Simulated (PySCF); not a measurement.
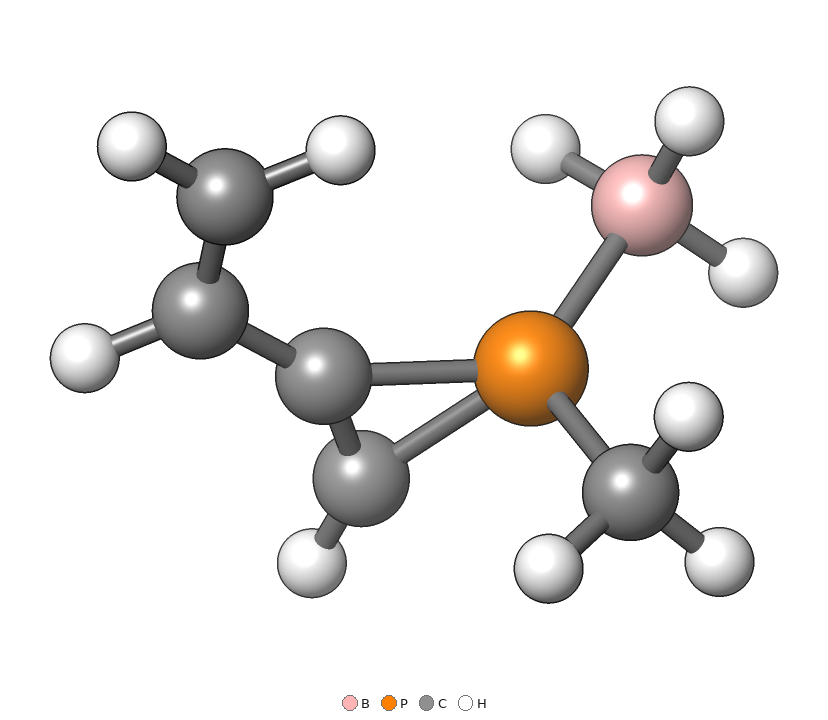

The computed structure is the end point of a GFN2-xTB optimisation. No frequency run is at hand to confirm it as a minimum. Level of theory: ωB97X-D/def2-SVPD, gas phase (PySCF 2.14.0). Excitations: vertical, linear response.

Computed properties:

The species is C₅H₁₀BP (`[BH3-][P@+]1(C)C=C1C=C`).
- dipole moment: 5.27 D
- HOMO energy (Kohn–Sham orbital): −9.16 eV
- LUMO energy (Kohn–Sham orbital): −0.08 eV
- HOMO–LUMO gap: 9.09 eV
- mean static polarisability: 104.5 bohr³
- lowest vertical singlet excitation: 5.12 eV
- its oscillator strength: 0.003
- brightest of the 8 lowest singlets: 5.29 eV
- its oscillator strength: 0.26

The geometry is semi-empirical. Around B, P such bond lengths and angles can be off by a tenth of an ångström or more and by several degrees, and values that hang on the shape move with them.

The TDDFT wB97X-D/def2-SVPD run behind this (17 atoms in its input) took 81 s of wall time on one thread (processor not recorded).
